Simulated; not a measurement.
The calculation's input:

```
crystal:
  periodic: [false, false, false]
  atoms:
    - {symbol: Pt, position_ang: [0.939314, 0.760119, 0.180628]}
    - {symbol: H, position_ang: [0.995956, 0.834703, -1.457505]}
    - {symbol: H, position_ang: [1.106825, 2.337375, 0.439924]}
    - {symbol: As, position_ang: [-1.449582, 1.168804, 0.069413]}
    - {symbol: H, position_ang: [-2.429919, 0.179475, -0.544917]}
    - {symbol: H, position_ang: [-1.842616, 2.380826, -0.743065]}
    - {symbol: H, position_ang: [-2.268093, 1.489508, 1.309049]}
    - {symbol: As, position_ang: [1.174596, -1.712411, 0.221867]}
    - {symbol: H, position_ang: [1.309307, -2.562151, 1.475162]}
    - {symbol: H, position_ang: [2.355553, -2.307513, -0.514581]}
    - {symbol: H, position_ang: [0.108662, -2.568743, -0.435963]}
basis:
  gaussian: {orbitals: def2-TZVP, initial_orbitals: start.molden}
magnetization: {spin_polarized: true, initial_magnetization: 2}
hamiltonian: {xc: pbe0, dispersion: d4}
scf: {omitted_lower_state_checks: [starts]}
output: {orbitals: {seedname: orbitals}}
```

Launched as:

```sh
dft run in.yaml --threads 4 --pin off --events-out ev --progress --plain --max-ram 3916MiB
```

Geometry: PBE0-D4/def2-SVP; core potentials replace the inner electrons of Pt.

Theory: UKS PBE0-D4/def2-TZVP.

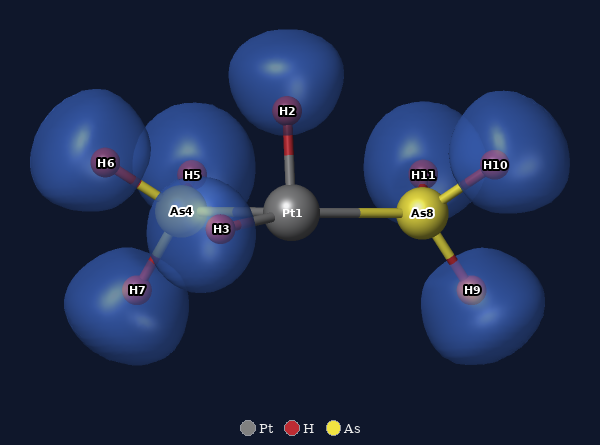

As2H8Pt (cis-PtH2(AsH3)2) (triplet). Isosurface of the electron localisation function at 0.85 (blue), seen from one side. Only the valence region is drawn (cores and ρ < 0.01 e/Å³ removed).

Q: Describe the localisation domains.

A: The ELF exceeds this value in eight regions around hydrogen nuclei.

Values along some short contacts:
As–Pt (2.43 Å): the ELF peaks at about 0.65 between the atoms. As–H (1.51 Å): the ELF climbs to about 1 towards the hydrogen, as it does in any bond to H.

The PBE0-D4/def2-TZVP single point behind this (11 atoms in its input) took 8.5 s of wall time on 4 threads of Arm Neoverse V1. The host was shared with other jobs. The program was a development build.
